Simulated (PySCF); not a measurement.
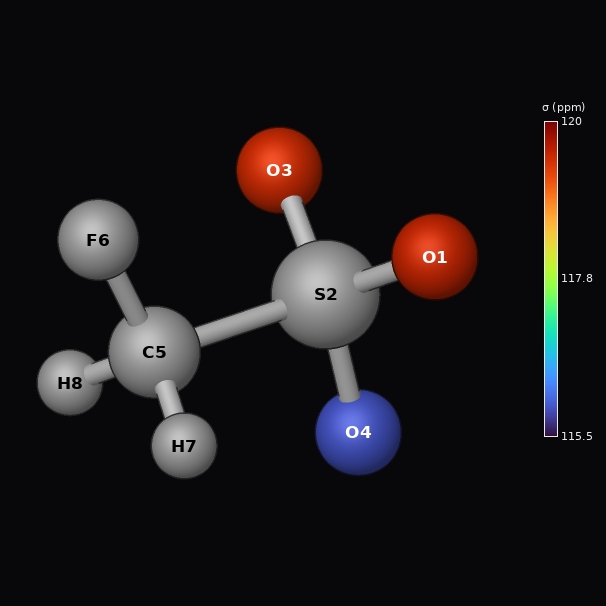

Atoms are coloured by their isotropic NMR shieldings (O only, the others grey). The species has charge −1 and is a spin singlet. The computed structure is the end point of a GFN2-xTB optimisation. No frequency run is at hand to confirm it as a minimum. Method: GIAO PBE0/pcSseg-1 NMR shielding, non-relativistic, gas phase (PySCF 2.14.0).

Give the isotropic NMR shieldings of the O atoms atom by atom.

```
atom  σ (ppm)
  O1    119.5
  O3    119.5
  O4    115.9
```

The PBE0/pcSseg-1 NMR shielding run behind this (8 atoms in its input) took 15 s of wall time on one thread (processor not recorded).
